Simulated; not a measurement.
# Work function of La/Al(100)

A slab of La/Al(100) between vacuum on both sides (PBE, 6 × 6 k-points in the plane). The curve is the electrostatic potential energy of an electron, averaged over planes parallel to the surface; zero is the Fermi level.

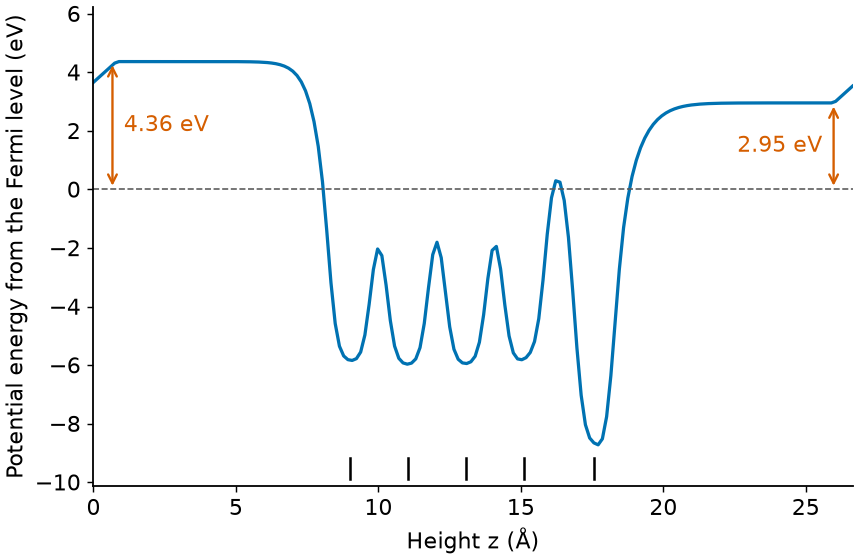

Away from the slab the potential is flat, and its height above the Fermi level is the work function: 2.95 eV on the upper face and 4.36 eV on the lower one. The difference of 1.41 eV is the step that the slab's dipole makes between its two sides. The kink at the cell's edge is the counter-step of the dipole correction. The ticks at the foot mark the five atomic layers, the adsorbate among them, 8.6 Å from the first to the last. There is one La atom to 16.4 Å² of surface. La sits on the upper face alone, in hollows; whether it would rather sit elsewhere isn't told here. The lower face is bare. Near the atoms the curve depends on how their cores are smoothed; only its flat parts count here. With so few layers the work function can still change by about a tenth of an eV as the slab grows.

Unless a measurement is named, the values are calculated.

Measured cost: 2.3 min on 2 threads of Arm Neoverse V1, shared host (relaxation of atoms and DOS, PBE, LaAl8, 18 atoms, k-mesh 6×6×1, cutoff 420 eV).
